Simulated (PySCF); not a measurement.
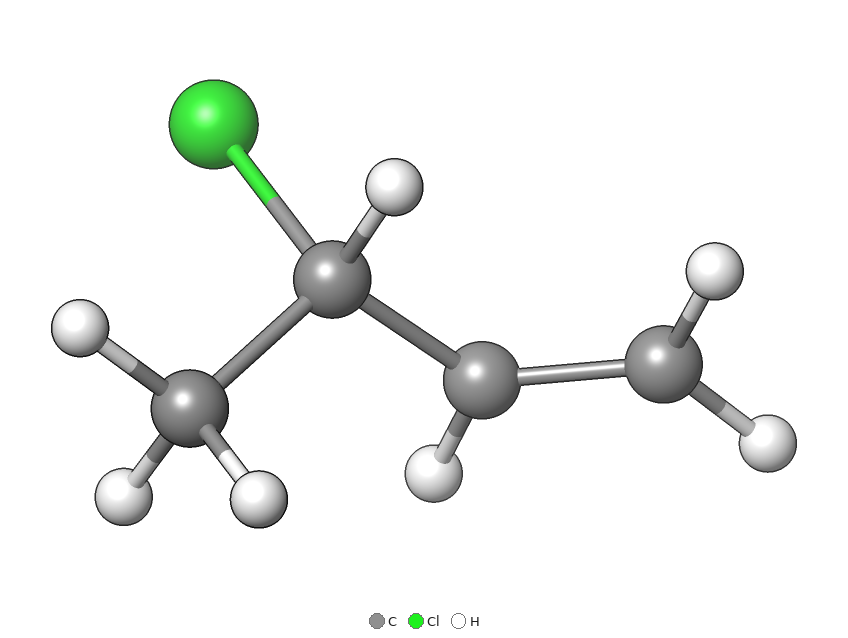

The geometry was computed by an optimisation with PBE0-D3(BJ)/def2-SVP. No frequency run is at hand to confirm it as a minimum.

Give the structural formula.

SMILES: C=C[C@H](C)Cl

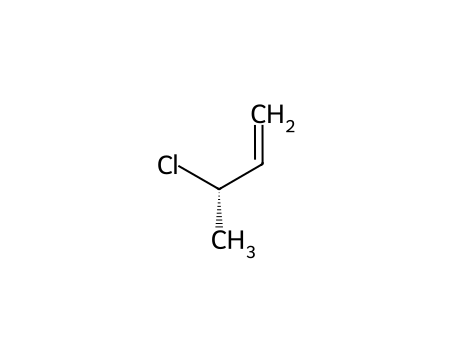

Cost: the PBE0-D3(BJ)/def2-SVP geometry optimisation behind this (12 atoms in its input) took 19 s (wall time) on one thread (processor not recorded).
